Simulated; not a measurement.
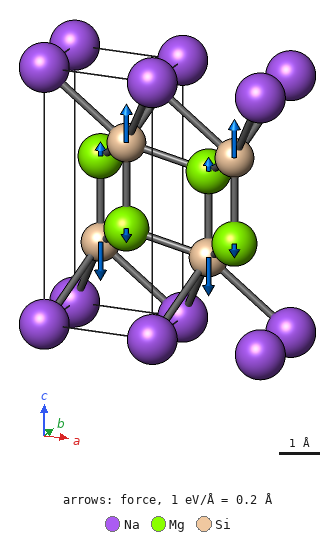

Starting geometry of solid NaMg2Si2 (a generated structure, set up in P-3m1) (coarse preliminary run) with the computed forces as blue arrows. Style: ball-and-stick. Shown: the cell of the calculation, repeated 2 × 1 × 1 with one cell outlined, slightly off an axis.

Method: DFT PBE, scalar-relativistic, plane waves, PAW. Settings: plane-wave cutoff 420 eV; k-point mesh 6 × 6 × 4; occupations gaussian; smearing width 0.1 eV; no spin polarisation; cell and atoms relaxed; force threshold 0.04 eV/Å; at most 70 steps.

### What follows when this structure is relaxed?

It isn't relaxed: the largest force vector, on Si atoms, is 5.09 eV/Å. The atoms end up moving mostly along the starting forces (cosine between the two patterns 0.93). The energy falls by 5.842 eV per cell of the calculation in 11 accepted moves (14 points after the start). The largest force component goes from 5.1 to 0.023 eV/Å. The pressure goes from 46.35 to 0.06 GPa. The line search rejected the trial step at point 12 of the run, counted from 0. The SCF was repeated twice at an unchanged geometry on a basis and grid sized afresh for the cell, which shifted the energy by 0.121 eV per cell of the calculation at most. The largest moves relative to the cell, 0.42 Å, are those of Si atoms. Largest moves by element: Si 0.42 Å, Mg 0.38 Å. Na stays in place. The volume changes by +38.5 %, with a = b 3.721 → 4.719 Å (+26.8 %), c 6.651 → 5.730 Å (−13.8 %). Among the contacts that change: Mg–Si 4.425 → 3.010 Å, Mg–Mg 2.650 → 3.438 Å, Mg–Si 2.252 → 2.795 Å, Mg–Si 2.226 → 2.720 Å. New near contacts form: Mg–Si (4.43 → 3.01 Å). Among the angles between lasting bonds that change: Si–Na–Si 98.6° → 75.0°, Si–Na–Si 81.4° → 105.0°, Si–Mg–Si 107.4° → 102.9°. The space group stays P-3m1 (No. 164).

Time and hardware: the PBE cell relaxation behind this (5 atoms in its input) took 46 s (wall time) on one thread of Arm Neoverse V1, with a peak memory of 0.38 GiB. The command was `dft run input.yaml --threads 1 --pin off --max-ram 2560MiB --backend cpu --events-out ev --progress --plain --runs-dir out`. The host was shared, so the time is rough. The program was a development build.
